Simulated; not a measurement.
# Single-point calculation, with input and output: N$_{2}$O (charge +1)

System: N$_{2}$O, charge +1, multiplicity 2.
Method: UKS LDA/def2-TZVPP.

The geometry comes from this level: PBE0-D4/def2-TZVPP.

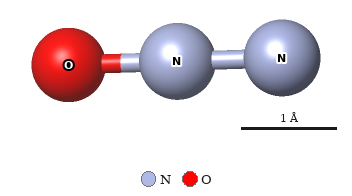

*The structure (ball-and-stick view, seen at a tilt).*

Bond lengths as drawn: N–N 1.13 Å and N–O 1.18 Å.

Results in brief

- outcome: converged
- total energy: −4976.2540 eV
- ⟨S²⟩: 0.755
- SCF solution under orbital rotations: stable
- hardware: 2 threads of Intel Xeon @ 2.50GHz (Skylake/Cascade Lake), 189 GiB of memory available, shared host
- wall time: 6.3 s (CPU time 2.9 s; the host was busy)
- peak memory: 0.12 GiB

Input
```yaml
crystal:
  periodic: [false, false, false]
  atoms:
    - { symbol: "N", position_ang: [0.0, 0.0, -1.14763726] }
    - { symbol: "N", position_ang: [0.0, 0.0, -0.01496126] }
    - { symbol: O, position_ang: [0.0, 0.0, 1.16258851] }
magnetization:
  spin_polarized: true
  initial_magnetization: 1
total_charge: 1
basis:
  gaussian: { orbitals: def2-TZVPP }
hamiltonian:
  xc: lda
```

Launch command:
```bash
dft run input.yaml --threads 2 --pin off --max-ram 5120MiB --backend cpu --events-out ev --progress --plain --runs-dir out
```

What the program printed
```
Engine: dft, x86_64-unknown-linux-gnu
Functional definition: SPW92
  exchange = slater_x
  correlation = pw_c
461 factors; their error is unknown
mean field evaluation 1: about -4972.3990 eV, gradient 3.4e1 eV
mean field evaluation 2: about -4966.0877 eV, gradient 5.2e1 eV
mean field evaluation 4: about -4976.2361 eV, gradient 2.6e0 eV
mean field evaluation 8: about -4976.2550 eV, gradient 1.1e0 eV
mean field evaluation 16: about -4976.2540 eV, gradient 3.7e-3 eV
mean field -4976.25399838 eV, -182.8739614144 hartree, gradient 3.2e-5 eV, S^2 0.754645; 1 other end points of the search recorded, 0 dependent functions left out
reference -4976.25401361 eV, -182.8739619740 hartree; 11, 10 occupied and 82, 83 virtual orbitals, 461 factors
Total energy: -4976.25401361 eV, -182.8739619740 hartree
```
